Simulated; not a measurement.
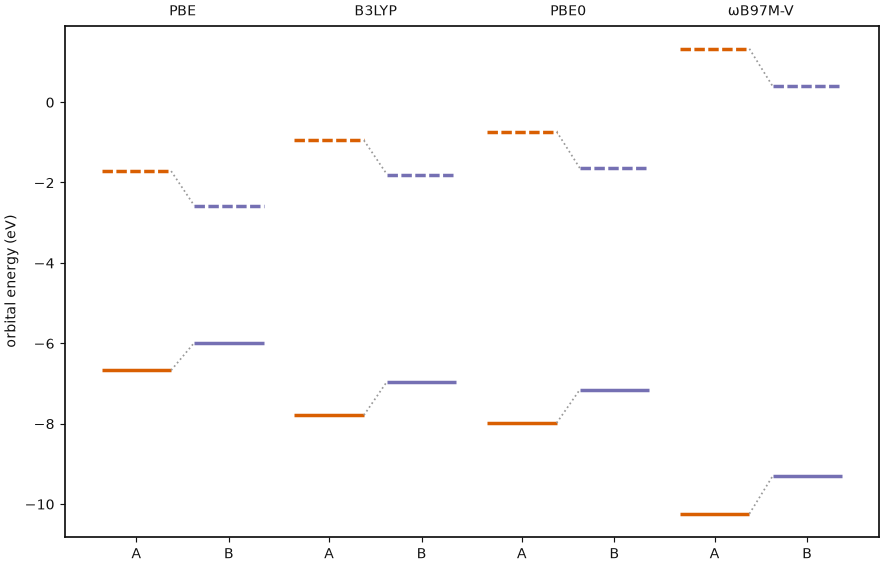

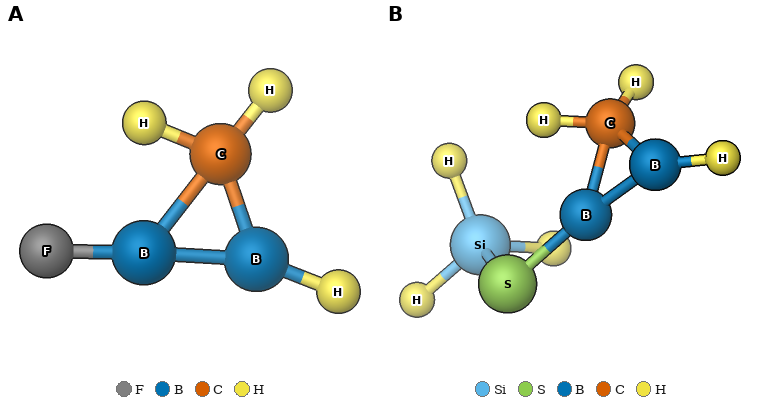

One change: A, CH₃B₂F (SMILES FB1BC1), becomes B, CH₆B₂SSi (SMILES [SiH3]SB1BC1). F on B is replaced by SiH₃S (bound through S). HOMO (solid) and LUMO (dashed) computed in def2-TZVPP at PBE0-D4/def2-TZVP geometries, both minima by their frequencies, gas phase. Empty levels above zero depend strongly on the basis.

What does the change do to HOMO and LUMO?

Answer. PBE: the HOMO rises by 0.69 eV, the LUMO falls by 0.86 eV, and the separation goes from 4.96 to 3.41 eV. B3LYP: the HOMO rises by 0.84 eV, the LUMO falls by 0.85 eV, and the separation goes from 6.84 to 5.15 eV. PBE0: the HOMO rises by 0.83 eV, the LUMO falls by 0.91 eV, and the separation goes from 7.25 to 5.52 eV. ωB97M-V: the HOMO rises by 0.93 eV, the LUMO falls by 0.93 eV, and the separation goes from 11.57 to 9.71 eV.

Do the functionals agree on the effect?

Answer. They agree on the direction for both levels; the HOMO shift lies between 0.69 and 0.93 eV and the LUMO shift between −0.93 and −0.85 eV, while the separations themselves differ by up to 6.6 eV between functionals.

Caveats: one conformer of each flexible molecule.
